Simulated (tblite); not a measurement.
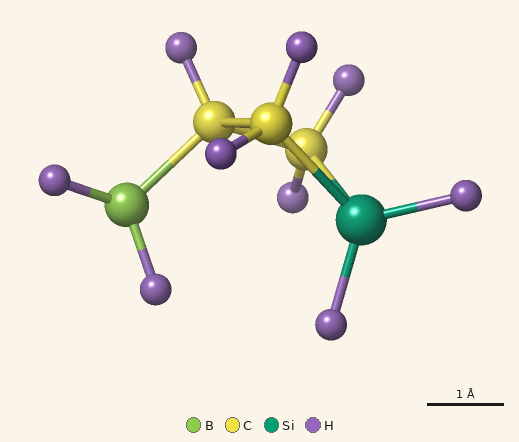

This is the input geometry for a relaxation of C$_{3}$H$_{9}$BSi. A ball-and-stick model, seen at a tilt.

Computed with GFN2-xTB geometry optimisation, gas phase in tblite 0.8.0.

```xyz
14

B     1.5625   -0.3545   -0.9051
C     0.4933   -0.7182    0.2192
C     0.1884    0.5376    0.9985
Si   -1.2082    0.9603   -0.1576
C    -0.9207   -0.8754   -0.2242
H     2.6731   -0.2610   -0.5263
H     1.2122    0.4995   -1.6708
H     0.8712   -1.5694    0.8253
H     1.0450    1.2329    0.9175
H    -0.0825    0.2661    2.0381
H    -2.4022    1.3963    0.5603
H    -0.8791    1.6436   -1.3848
H    -1.0592   -1.3089   -1.2400
H    -1.4944   -1.4494    0.5278
```

Predict the outcome.

Answer. The energy falls by 0.825 eV in 80 geometry steps. H12 moves most after the best rigid fit: 1.16 Å. Largest moves by element: H 1.16 Å, B 0.47 Å, Si 0.43 Å, C 0.40 Å. Some distances before and after: C2–C3 1.509 → 1.571 Å, C2–C5 1.490 → 1.549 Å, C3–Si4 1.862 → 1.911 Å, Si4–C5 1.859 → 1.904 Å. Among the angles between lasting bonds that change: B1–C2–C3 108.1° → 99.8°, H9–C3–H10 114.3° → 107.2°, H11–Si4–H12 117.6° → 110.7°.

The structure at the end:

```xyz
14

B     1.7650   -0.5901   -0.5557
C     0.4246   -0.6746    0.2254
C     0.3174    0.8080    0.7348
Si   -1.5000    0.8919    0.1497
C    -0.9200   -0.7873   -0.5351
H     2.7788   -0.7179    0.0160
H     1.7721   -0.2974   -1.6894
H     0.4181   -1.3432    1.0864
H     0.9830    1.4798    0.1910
H     0.5453    0.9164    1.7920
H    -2.4789    0.8432    1.2385
H    -1.8319    1.9560   -0.7984
H    -0.7796   -0.8146   -1.6140
H    -1.4944   -1.6706   -0.2633
```

The end point in the same view:

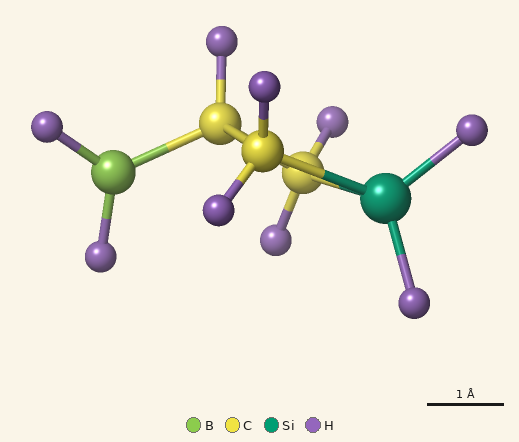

Cost: the GFN2-xTB geometry optimisation behind this (14 atoms in its input) took 0.31 s on one thread of Arm Neoverse V2, with a peak memory of 0.18 GiB. The host was shared with other jobs.
